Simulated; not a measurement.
## Molecular dynamics of AlH3Cl (part 1 of 3)

- system: AlH3Cl, multiplicity 2
- method: UKS PBE-D4/def2-SVP

It belongs to a series of runs on one base structure; here: dynamics from the highest image of the converged band.

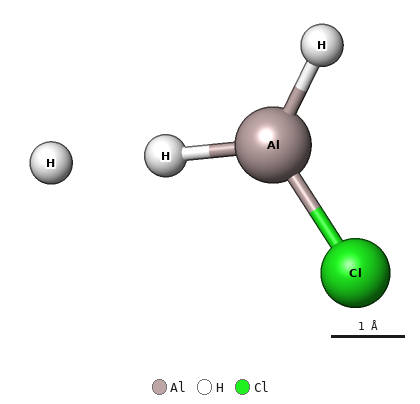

Fig. 1: The structure as given in the input (ball-and-stick view, seen at a tilt). Sticks mark near contacts. Bond lengths as drawn: Al–Cl 2.12 Å and Al–H 1.59 to 1.61 Å.

Input:
```yaml
crystal:
  periodic: [false, false, false]
  atoms:
    - { symbol: Al, position_ang: [-0.003724, 0.0, -0.069576] }
    - { symbol: H, position_ang: [0.041766, 0.0, 1.5446] }
    - { symbol: Cl, position_ang: [1.84489, 0.0, -1.10584] }
    - { symbol: H, position_ang: [-1.334329, 0.0, -0.943804] }
    - { symbol: H, position_ang: [0.031596, 0.0, 3.259622] }
magnetization:
  spin_polarized: true
  initial_magnetization: 1
basis:
  gaussian: { orbitals: def2-SVP }
hamiltonian:
  xc: pbe
  dispersion: d4
md:
  timestep: 0.5
  n_steps: 200
  ensemble: nve
  temperature: 100.0
  initial_velocities: maxwell_boltzmann
  seed: 2421
```

Hardware: 1 thread of Arm Neoverse V2, 24 GiB of memory available, shared host.

Launch command:
```bash
dft run input.yaml --threads 1 --pin off --max-ram 2048MiB --backend cpu --events-out ev --progress --plain --runs-dir out
```

The program's output:
```
Engine: dft, aarch64-unknown-linux-gnu
Functional definition: PBE
  parameter kappa = 0.804
  parameter beta = 0.06672455060314922
  exchange = pbe_x(kappa = kappa, mu = beta*pi^2/3)
  correlation = pbe_c(beta = beta)
562 factors; their error is unknown
mean field evaluation 1: about -19150.9629 eV, gradient 1.1e1 eV
mean field evaluation 2: about -19151.2731 eV, gradient 1.0e1 eV
mean field evaluation 4: about -19151.8878 eV, gradient 4.1e-1 eV
mean field evaluation 8: about -19151.8612 eV, gradient 9.5e-3 eV
mean field -19151.86116651 eV, -703.8179162716 hartree, gradient 8.5e-5 eV, S^2 0.751825; 0 other end points of the search recorded, 0 dependent functions left out
the calculation of the forces begins
reference -19151.86120610 eV, -703.8179177264 hartree; 17, 16 occupied and 34, 35 virtual orbitals, 562 factors
md step     0: t =     0.00 fs  T =   100.0 K  F+E_penalty+E_count = -19151.92767306 eV  E_kin = 0.038778 eV  conserved = -19151.88889506 eV  (25 SCF iters)
these checks for a lower state are left out or cut short: starts, cluster_reference, orbital_swaps, neighbouring_geometries, increment
562 factors; their error is unknown
mean field evaluation 16: about -19151.8603 eV, gradient 1.6e-1 eV
mean field -19151.86045897 eV, -703.8178902701 hartree, gradient 1.5e-5 eV, S^2 0.751762; 0 other end points of the search recorded, 0 dependent functions left out
the calculation of the forces begins
reference -19151.86049856 eV, -703.8178917246 hartree; 17, 16 occupied and 34, 35 virtual orbitals, 562 factors
md step     1: t =     0.50 fs  T =    98.3 K  F+E_penalty+E_count = -19151.92699805 eV  E_kin = 0.038107 eV  conserved = -19151.88889131 eV  (23 SCF iters)
[... from here on the SCF iterations and repeated set-up lines of each step are left out, up to the last step ...]
md step     2: t =     1.00 fs  T =    94.7 K  F+E_penalty+E_count = -19151.92558725 eV  E_kin = 0.036704 eV  conserved = -19151.88888335 eV  (22 SCF iters)
md step     3: t =     1.50 fs  T =    89.5 K  F+E_penalty+E_count = -19151.92356890 eV  E_kin = 0.034697 eV  conserved = -19151.88887187 eV  (22 SCF iters)
md step     4: t =     2.00 fs  T =    83.2 K  F+E_penalty+E_count = -19151.92112735 eV  E_kin = 0.032270 eV  conserved = -19151.88885779 eV  (22 SCF iters)
md step     5: t =     2.50 fs  T =    76.4 K  F+E_penalty+E_count = -19151.91848579 eV  E_kin = 0.029643 eV  conserved = -19151.88884278 eV  (22 SCF iters)
md step     6: t =     3.00 fs  T =    69.8 K  F+E_penalty+E_count = -19151.91588129 eV  E_kin = 0.027053 eV  conserved = -19151.88882862 eV  (23 SCF iters)
md step     7: t =     3.50 fs  T =    63.7 K  F+E_penalty+E_count = -19151.91353692 eV  E_kin = 0.024720 eV  conserved = -19151.88881709 eV  (21 SCF iters)
md step     8: t =     4.00 fs  T =    58.9 K  F+E_penalty+E_count = -19151.91163433 eV  E_kin = 0.022825 eV  conserved = -19151.88880961 eV  (21 SCF iters)
md step     9: t =     4.50 fs  T =    55.4 K  F+E_penalty+E_count = -19151.91029156 eV  E_kin = 0.021485 eV  conserved = -19151.88880704 eV  (22 SCF iters)
md step    10: t =     5.00 fs  T =    53.5 K  F+E_penalty+E_count = -19151.90954957 eV  E_kin = 0.020740 eV  conserved = -19151.88880950 eV  (22 SCF iters)
md step    11: t =     5.50 fs  T =    53.0 K  F+E_penalty+E_count = -19151.90937024 eV  E_kin = 0.020554 eV  conserved = -19151.88881638 eV  (21 SCF iters)
md step    12: t =     6.00 fs  T =    53.7 K  F+E_penalty+E_count = -19151.90964576 eV  E_kin = 0.020819 eV  conserved = -19151.88882643 eV  (22 SCF iters)
md step    13: t =     6.50 fs  T =    55.1 K  F+E_penalty+E_count = -19151.91021775 eV  E_kin = 0.021380 eV  conserved = -19151.88883803 eV  (22 SCF iters)
md step    14: t =     7.00 fs  T =    56.9 K  F+E_penalty+E_count = -19151.91090241 eV  E_kin = 0.022053 eV  conserved = -19151.88884944 eV  (22 SCF iters)
md step    15: t =     7.50 fs  T =    58.4 K  F+E_penalty+E_count = -19151.91151745 eV  E_kin = 0.022658 eV  conserved = -19151.88885911 eV  (22 SCF iters)
md step    16: t =     8.00 fs  T =    59.4 K  F+E_penalty+E_count = -19151.91190647 eV  E_kin = 0.023041 eV  conserved = -19151.88886585 eV  (22 SCF iters)
md step    17: t =     8.50 fs  T =    59.5 K  F+E_penalty+E_count = -19151.91195763 eV  E_kin = 0.023089 eV  conserved = -19151.88886900 eV  (22 SCF iters)
md step    18: t =     9.00 fs  T =    58.7 K  F+E_penalty+E_count = -19151.91161459 eV  E_kin = 0.022746 eV  conserved = -19151.88886840 eV  (22 SCF iters)
md step    19: t =     9.50 fs  T =    56.8 K  F+E_penalty+E_count = -19151.91087947 eV  E_kin = 0.022015 eV  conserved = -19151.88886434 eV  (22 SCF iters)
md step    20: t =    10.00 fs  T =    54.0 K  F+E_penalty+E_count = -19151.90980853 eV  E_kin = 0.020951 eV  conserved = -19151.88885750 eV  (22 SCF iters)
md step    21: t =    10.50 fs  T =    50.7 K  F+E_penalty+E_count = -19151.90850240 eV  E_kin = 0.019654 eV  conserved = -19151.88884875 eV  (22 SCF iters)
md step    22: t =    11.00 fs  T =    47.1 K  F+E_penalty+E_count = -19151.90709277 eV  E_kin = 0.018254 eV  conserved = -19151.88883907 eV  (26 SCF iters)
md step    23: t =    11.50 fs  T =    43.6 K  F+E_penalty+E_count = -19151.90572759 eV  E_kin = 0.016898 eV  conserved = -19151.88882928 eV  (23 SCF iters)
md step    24: t =    12.00 fs  T =    40.6 K  F+E_penalty+E_count = -19151.90455686 eV  E_kin = 0.015737 eV  conserved = -19151.88882023 eV  (22 SCF iters)
md step    25: t =    12.50 fs  T =    38.4 K  F+E_penalty+E_count = -19151.90371972 eV  E_kin = 0.014907 eV  conserved = -19151.88881257 eV  (22 SCF iters)
md step    26: t =    13.00 fs  T =    37.5 K  F+E_penalty+E_count = -19151.90333413 eV  E_kin = 0.014527 eV  conserved = -19151.88880676 eV  (22 SCF iters)
md step    27: t =    13.50 fs  T =    37.9 K  F+E_penalty+E_count = -19151.90348953 eV  E_kin = 0.014686 eV  conserved = -19151.88880306 eV  (22 SCF iters)
md step    28: t =    14.00 fs  T =    39.8 K  F+E_penalty+E_count = -19151.90424253 eV  E_kin = 0.015441 eV  conserved = -19151.88880154 eV  (22 SCF iters)
md step    29: t =    14.50 fs  T =    43.4 K  F+E_penalty+E_count = -19151.90561562 eV  E_kin = 0.016814 eV  conserved = -19151.88880210 eV  (22 SCF iters)
md step    30: t =    15.00 fs  T =    48.5 K  F+E_penalty+E_count = -19151.90759842 eV  E_kin = 0.018794 eV  conserved = -19151.88880447 eV  (22 SCF iters)
md step    31: t =    15.50 fs  T =    55.0 K  F+E_penalty+E_count = -19151.91015161 eV  E_kin = 0.021343 eV  conserved = -19151.88880837 eV  (22 SCF iters)
md step    32: t =    16.00 fs  T =    62.9 K  F+E_penalty+E_count = -19151.91321228 eV  E_kin = 0.024399 eV  conserved = -19151.88881332 eV  (22 SCF iters)
md step    33: t =    16.50 fs  T =    71.9 K  F+E_penalty+E_count = -19151.91670110 eV  E_kin = 0.027882 eV  conserved = -19151.88881880 eV  (22 SCF iters)
md step    34: t =    17.00 fs  T =    81.8 K  F+E_penalty+E_count = -19151.92053028 eV  E_kin = 0.031706 eV  conserved = -19151.88882422 eV  (22 SCF iters)
md step    35: t =    17.50 fs  T =    92.3 K  F+E_penalty+E_count = -19151.92461226 eV  E_kin = 0.035783 eV  conserved = -19151.88882920 eV  (22 SCF iters)
md step    36: t =    18.00 fs  T =   103.2 K  F+E_penalty+E_count = -19151.92886757 eV  E_kin = 0.040034 eV  conserved = -19151.88883317 eV  (22 SCF iters)
md step    37: t =    18.50 fs  T =   114.5 K  F+E_penalty+E_count = -19151.93323302 eV  E_kin = 0.044397 eV  conserved = -19151.88883571 eV  (22 SCF iters)
md step    38: t =    19.00 fs  T =   125.9 K  F+E_penalty+E_count = -19151.93766830 eV  E_kin = 0.048832 eV  conserved = -19151.88883645 eV  (23 SCF iters)
md step    39: t =    19.50 fs  T =   137.5 K  F+E_penalty+E_count = -19151.94216158 eV  E_kin = 0.053326 eV  conserved = -19151.88883515 eV  (22 SCF iters)
md step    40: t =    20.00 fs  T =   149.3 K  F+E_penalty+E_count = -19151.94673372 eV  E_kin = 0.057902 eV  conserved = -19151.88883160 eV  (23 SCF iters)
md step    41: t =    20.50 fs  T =   161.5 K  F+E_penalty+E_count = -19151.95144135 eV  E_kin = 0.062616 eV  conserved = -19151.88882577 eV  (23 SCF iters)
md step    42: t =    21.00 fs  T =   174.2 K  F+E_penalty+E_count = -19151.95637868 eV  E_kin = 0.067561 eV  conserved = -19151.88881731 eV  (23 SCF iters)
md step    43: t =    21.50 fs  T =   187.9 K  F+E_penalty+E_count = -19151.96168037 eV  E_kin = 0.072874 eV  conserved = -19151.88880608 eV  (23 SCF iters)
md step    44: t =    22.00 fs  T =   203.0 K  F+E_penalty+E_count = -19151.96752456 eV  E_kin = 0.078733 eV  conserved = -19151.88879176 eV  (23 SCF iters)
md step    45: t =    22.50 fs  T =   220.1 K  F+E_penalty+E_count = -19151.97413860 eV  E_kin = 0.085365 eV  conserved = -19151.88877369 eV  (23 SCF iters)
md step    46: t =    23.00 fs  T =   240.0 K  F+E_penalty+E_count = -19151.98180914 eV  E_kin = 0.093058 eV  conserved = -19151.88875081 eV  (26 SCF iters)
md step    47: t =    23.50 fs  T =   263.5 K  F+E_penalty+E_count = -19151.99089860 eV  E_kin = 0.102177 eV  conserved = -19151.88872151 eV  (27 SCF iters)
md step    48: t =    24.00 fs  T =   291.9 K  F+E_penalty+E_count = -19152.00187036 eV  E_kin = 0.113187 eV  conserved = -19151.88868331 eV  (28 SCF iters)
md step    49: t =    24.50 fs  T =   326.7 K  F+E_penalty+E_count = -19152.01532630 eV  E_kin = 0.126693 eV  conserved = -19151.88863291 eV  (27 SCF iters)
md step    50: t =    25.00 fs  T =   370.0 K  F+E_penalty+E_count = -19152.03205827 eV  E_kin = 0.143492 eV  conserved = -19151.88856615 eV  (27 SCF iters)
md step    51: t =    25.50 fs  T =   424.6 K  F+E_penalty+E_count = -19152.05311422 eV  E_kin = 0.164636 eV  conserved = -19151.88847862 eV  (28 SCF iters)
md step    52: t =    26.00 fs  T =   493.8 K  F+E_penalty+E_count = -19152.07987092 eV  E_kin = 0.191502 eV  conserved = -19151.88836872 eV  (27 SCF iters, 3 dispersion substeps)
md step    53: t =    26.50 fs  T =   582.4 K  F+E_penalty+E_count = -19152.11408081 eV  E_kin = 0.225839 eV  conserved = -19151.88824230 eV  (28 SCF iters, 3 dispersion substeps)
md step    54: t =    27.00 fs  T =   695.4 K  F+E_penalty+E_count = -19152.15780661 eV  E_kin = 0.269676 eV  conserved = -19151.88813080 eV  (27 SCF iters, 3 dispersion substeps)
md step    55: t =    27.50 fs  T =   837.8 K  F+E_penalty+E_count = -19152.21300476 eV  E_kin = 0.324877 eV  conserved = -19151.88812771 eV  (28 SCF iters, 3 dispersion substeps)
md step    56: t =    28.00 fs  T =  1010.3 K  F+E_penalty+E_count = -19152.28021992 eV  E_kin = 0.391763 eV  conserved = -19151.88845672 eV  (28 SCF iters, 3 dispersion substeps)
md step    57: t =    28.50 fs  T =  1201.3 K  F+E_penalty+E_count = -19152.35541770 eV  E_kin = 0.465859 eV  conserved = -19151.88955912 eV  (47 SCF iters, 3 dispersion substeps)
md step    58: t =    29.00 fs  T =  1371.4 K  F+E_penalty+E_count = -19152.42392266 eV  E_kin = 0.531800 eV  conserved = -19151.89212275 eV  (47 SCF iters, 3 dispersion substeps)
md step    59: t =    29.50 fs  T =  1426.6 K  F+E_penalty+E_count = -19152.44945844 eV  E_kin = 0.553212 eV  conserved = -19151.89624631 eV  (28 SCF iters, 3 dispersion substeps)
md step    60: t =    30.00 fs  T =  1266.5 K  F+E_penalty+E_count = -19152.39126107 eV  E_kin = 0.491115 eV  conserved = -19151.90014575 eV  (28 SCF iters, 3 dispersion substeps)
md step    61: t =    30.50 fs  T =   816.1 K  F+E_penalty+E_count = -19152.21342903 eV  E_kin = 0.316464 eV  conserved = -19151.89696527 eV  (28 SCF iters, 3 dispersion substeps)
md step    62: t =    31.00 fs  T =   285.1 K  F+E_penalty+E_count = -19151.99406739 eV  E_kin = 0.110575 eV  conserved = -19151.88349236 eV  (28 SCF iters, 3 dispersion substeps)
md step    63: t =    31.50 fs  T =   149.9 K  F+E_penalty+E_count = -19151.93618701 eV  E_kin = 0.058140 eV  conserved = -19151.87804740 eV  (27 SCF iters, 3 dispersion substeps)
md step    64: t =    32.00 fs  T =   574.1 K  F+E_penalty+E_count = -19152.11338818 eV  E_kin = 0.222609 eV  conserved = -19151.89077944 eV  (27 SCF iters, 3 dispersion substeps)
md step    65: t =    32.50 fs  T =  1153.7 K  F+E_penalty+E_count = -19152.34767160 eV  E_kin = 0.447382 eV  conserved = -19151.90028928 eV  (26 SCF iters, 3 dispersion substeps)
md step    66: t =    33.00 fs  T =  1491.8 K  F+E_penalty+E_count = -19152.47767728 eV  E_kin = 0.578493 eV  conserved = -19151.89918423 eV  (28 SCF iters, 3 dispersion substeps)
md step    67: t =    33.50 fs  T =  1539.1 K  F+E_penalty+E_count = -19152.49145921 eV  E_kin = 0.596821 eV  conserved = -19151.89463828 eV  (29 SCF iters, 3 dispersion substeps)
md step    68: t =    34.00 fs  T =  1405.4 K  F+E_penalty+E_count = -19152.43612158 eV  E_kin = 0.544968 eV  conserved = -19151.89115348 eV  (29 SCF iters, 3 dispersion substeps)
md step    69: t =    34.50 fs  T =  1196.1 K  F+E_penalty+E_count = -19152.35309010 eV  E_kin = 0.463814 eV  conserved = -19151.88927640 eV  (29 SCF iters, 3 dispersion substeps)
md step    70: t =    35.00 fs  T =   982.8 K  F+E_penalty+E_count = -19152.26959523 eV  E_kin = 0.381105 eV  conserved = -19151.88848991 eV  (29 SCF iters, 3 dispersion substeps)
md step    71: t =    35.50 fs  T =   795.2 K  F+E_penalty+E_count = -19152.19663375 eV  E_kin = 0.308354 eV  conserved = -19151.88827987 eV  (29 SCF iters, 3 dispersion substeps)
md step    72: t =    36.00 fs  T =   641.9 K  F+E_penalty+E_count = -19152.13722795 eV  E_kin = 0.248925 eV  conserved = -19151.88830298 eV  (30 SCF iters, 3 dispersion substeps)
md step    73: t =    36.50 fs  T =   522.0 K  F+E_penalty+E_count = -19152.09080646 eV  E_kin = 0.202414 eV  conserved = -19151.88839223 eV  (30 SCF iters, 3 dispersion substeps)
md step    74: t =    37.00 fs  T =   431.6 K  F+E_penalty+E_count = -19152.05584925 eV  E_kin = 0.167371 eV  conserved = -19151.88847873 eV  (30 SCF iters, 3 dispersion substeps)
md step    75: t =    37.50 fs  T =   367.3 K  F+E_penalty+E_count = -19152.03095016 eV  E_kin = 0.142414 eV  conserved = -19151.88853643 eV  (30 SCF iters, 3 dispersion substeps)
md step    76: t =    38.00 fs  T =   326.6 K  F+E_penalty+E_count = -19152.01519523 eV  E_kin = 0.126641 eV  conserved = -19151.88855445 eV  (24 SCF iters, 3 dispersion substeps)
md step    77: t =    38.50 fs  T =   308.9 K  F+E_penalty+E_count = -19152.00829998 eV  E_kin = 0.119775 eV  conserved = -19151.88852545 eV  (31 SCF iters, 3 dispersion substeps)
md step    78: t =    39.00 fs  T =   315.2 K  F+E_penalty+E_count = -19152.01068442 eV  E_kin = 0.122243 eV  conserved = -19151.88844101 eV  (30 SCF iters, 3 dispersion substeps)
md step    79: t =    39.50 fs  T =   348.8 K  F+E_penalty+E_count = -19152.02356412 eV  E_kin = 0.135273 eV  conserved = -19151.88829092 eV  (30 SCF iters, 3 dispersion substeps)
md step    80: t =    40.00 fs  T =   415.3 K  F+E_penalty+E_count = -19152.04910895 eV  E_kin = 0.161043 eV  conserved = -19151.88806618 eV  (29 SCF iters, 3 dispersion substeps)
md step    81: t =    40.50 fs  T =   523.2 K  F+E_penalty+E_count = -19152.09067156 eV  E_kin = 0.202900 eV  conserved = -19151.88777194 eV  (30 SCF iters, 3 dispersion substeps)
md step    82: t =    41.00 fs  T =   684.4 K  F+E_penalty+E_count = -19152.15285756 eV  E_kin = 0.265395 eV  conserved = -19151.88746248 eV  (29 SCF iters, 3 dispersion substeps)
md step    83: t =    41.50 fs  T =   911.5 K  F+E_penalty+E_count = -19152.24079372 eV  E_kin = 0.353474 eV  conserved = -19151.88731942 eV  (28 SCF iters, 3 dispersion substeps)
md step    84: t =    42.00 fs  T =  1211.1 K  F+E_penalty+E_count = -19152.35742723 eV  E_kin = 0.469634 eV  conserved = -19151.88779311 eV  (29 SCF iters, 3 dispersion substeps)
md step    85: t =    42.50 fs  T =  1565.5 K  F+E_penalty+E_count = -19152.49686463 eV  E_kin = 0.607089 eV  conserved = -19151.88977592 eV  (28 SCF iters, 3 dispersion substeps)
md step    86: t =    43.00 fs  T =  1890.5 K  F+E_penalty+E_count = -19152.62774118 eV  E_kin = 0.733084 eV  conserved = -19151.89465705 eV  (28 SCF iters, 3 dispersion substeps)
md step    87: t =    43.50 fs  T =  2032.8 K  F+E_penalty+E_count = -19152.68978837 eV  E_kin = 0.788261 eV  conserved = -19151.90152787 eV  (28 SCF iters, 3 dispersion substeps)
md step    88: t =    44.00 fs  T =  1814.6 K  F+E_penalty+E_count = -19152.61047011 eV  E_kin = 0.703654 eV  conserved = -19151.90681611 eV  (26 SCF iters, 3 dispersion substeps)
md step    89: t =    44.50 fs  T =  1163.9 K  F+E_penalty+E_count = -19152.34754023 eV  E_kin = 0.451337 eV  conserved = -19151.89620367 eV  (26 SCF iters, 3 dispersion substeps)
md step    90: t =    45.00 fs  T =   580.6 K  F+E_penalty+E_count = -19152.09854116 eV  E_kin = 0.225145 eV  conserved = -19151.87339638 eV  (27 SCF iters, 3 dispersion substeps)
md step    91: t =    45.50 fs  T =   760.2 K  F+E_penalty+E_count = -19152.17514671 eV  E_kin = 0.294776 eV  conserved = -19151.88037049 eV  (28 SCF iters, 3 dispersion substeps)
md step    92: t =    46.00 fs  T =  1506.0 K  F+E_penalty+E_count = -19152.48696238 eV  E_kin = 0.583977 eV  conserved = -19151.90298502 eV  (27 SCF iters, 3 dispersion substeps)
md step    93: t =    46.50 fs  T =  2055.6 K  F+E_penalty+E_count = -19152.70386507 eV  E_kin = 0.797127 eV  conserved = -19151.90673804 eV  (27 SCF iters, 3 dispersion substeps)
md step    94: t =    47.00 fs  T =  2121.4 K  F+E_penalty+E_count = -19152.72219094 eV  E_kin = 0.822625 eV  conserved = -19151.89956562 eV  (28 SCF iters, 3 dispersion substeps)
md step    95: t =    47.50 fs  T =  1871.6 K  F+E_penalty+E_count = -19152.61958517 eV  E_kin = 0.725774 eV  conserved = -19151.89381136 eV  (28 SCF iters, 3 dispersion substeps)
md step    96: t =    48.00 fs  T =  1463.0 K  F+E_penalty+E_count = -19152.45722734 eV  E_kin = 0.567328 eV  conserved = -19151.88989973 eV  (28 SCF iters, 3 dispersion substeps)
md step    97: t =    48.50 fs  T =  1058.1 K  F+E_penalty+E_count = -19152.29859280 eV  E_kin = 0.410310 eV  conserved = -19151.88828309 eV  (29 SCF iters, 3 dispersion substeps)
md step    98: t =    49.00 fs  T =   724.4 K  F+E_penalty+E_count = -19152.16860094 eV  E_kin = 0.280896 eV  conserved = -19151.88770462 eV  (31 SCF iters, 3 dispersion substeps)
md step    99: t =    49.50 fs  T =   486.7 K  F+E_penalty+E_count = -19152.07622252 eV  E_kin = 0.188722 eV  conserved = -19151.88750006 eV  (31 SCF iters, 3 dispersion substeps)
md step   100: t =    50.00 fs  T =   354.6 K  F+E_penalty+E_count = -19152.02485180 eV  E_kin = 0.137515 eV  conserved = -19151.88733641 eV  (25 SCF iters, 3 dispersion substeps)
md step   101: t =    50.50 fs  T =   335.5 K  F+E_penalty+E_count = -19152.01720367 eV  E_kin = 0.130107 eV  conserved = -19151.88709696 eV  (25 SCF iters, 3 dispersion substeps)
md step   102: t =    51.00 fs  T =   439.0 K  F+E_penalty+E_count = -19152.05705676 eV  E_kin = 0.170231 eV  conserved = -19151.88682535 eV  (29 SCF iters, 3 dispersion substeps)
md step   103: t =    51.50 fs  T =   675.2 K  F+E_penalty+E_count = -19152.14858457 eV  E_kin = 0.261820 eV  conserved = -19151.88676483 eV  (30 SCF iters, 3 dispersion substeps)
md step   104: t =    52.00 fs  T =  1045.0 K  F+E_penalty+E_count = -19152.29272127 eV  E_kin = 0.405239 eV  conserved = -19151.88748271 eV  (28 SCF iters, 3 dispersion substeps)
md step   105: t =    52.50 fs  T =  1517.9 K  F+E_penalty+E_count = -19152.47871932 eV  E_kin = 0.588625 eV  conserved = -19151.89009448 eV  (29 SCF iters, 3 dispersion substeps)
md step   106: t =    53.00 fs  T =  1981.0 K  F+E_penalty+E_count = -19152.66466727 eV  E_kin = 0.768173 eV  conserved = -19151.89649437 eV  (28 SCF iters, 3 dispersion substeps)
md step   107: t =    53.50 fs  T =  2211.0 K  F+E_penalty+E_count = -19152.76345438 eV  E_kin = 0.857366 eV  conserved = -19151.90608817 eV  (26 SCF iters, 3 dispersion substeps)
```

The PBE-D4/def2-SVP dynamics run behind this (5 atoms in its input) needed 4.3 min on one thread of Arm Neoverse V2. The machine was shared, so the time is rough. The program was a development build.
